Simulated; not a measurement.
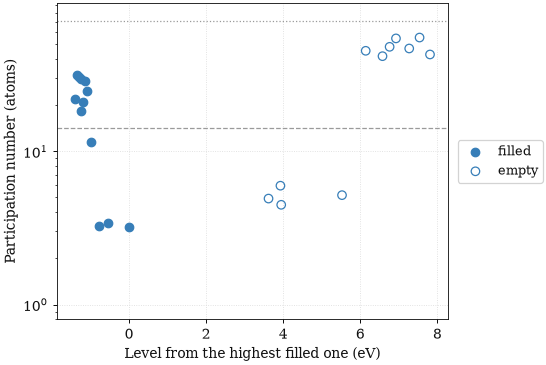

Levels near the gap of a 71-atom cell against the number of atoms over which each spreads (dotted: all atoms; dashed: a fifth of them). Host SiO₂ with Na on a site of Si and a vacancy of Si.

Calculation on Si22NaO48 (defect cell), 71 atoms in the cell, cell charge +1 e; a = 9.90 Å, b = 9.90 Å, c = 10.89 Å, α = 90.00°, β = 90.00°, γ = 120.00°.

Level of theory: DFT, r2SCAN, PAW, plane waves, one k point, (0.25, 0.25, 0.25), 500 eV cutoff, Fermi-Dirac smearing of 0.01 eV.

> Which of these levels are localised (under the dashed line)?

8 of the 23 levels shown spread over less than a fifth of the cell; the most localised are −0.79 eV (filled, over about 3 atoms, mostly O), −0.56 eV (filled, over about 3 atoms, mostly O), 0.00 eV (filled, over about 3 atoms, mostly O), 3.62 eV (empty, over about 5 atoms, mostly O), 3.95 eV (empty, over about 4 atoms, mostly O) and 5.52 eV (empty, over about 5 atoms, mostly O).

> How far apart are the highest filled and the lowest empty level?

The lowest empty level lies 3.62 eV above the highest filled one.

One k point in a finite cell, so levels carry errors of tenths of an eV.

Timing: the r2SCAN single point behind this (71 atoms in its input) needed 12 s of wall time on one NVIDIA H100 GPU, with 2 threads of AMD EPYC 7R13. Launch command: `dft run in.yaml --threads 2 --pin off --max-ram 20900MiB --runs-dir r --events-out ev --progress --plain --backend cuda --devices 0, --max-vram 18GiB`. The host was shared, and the program was a development build.
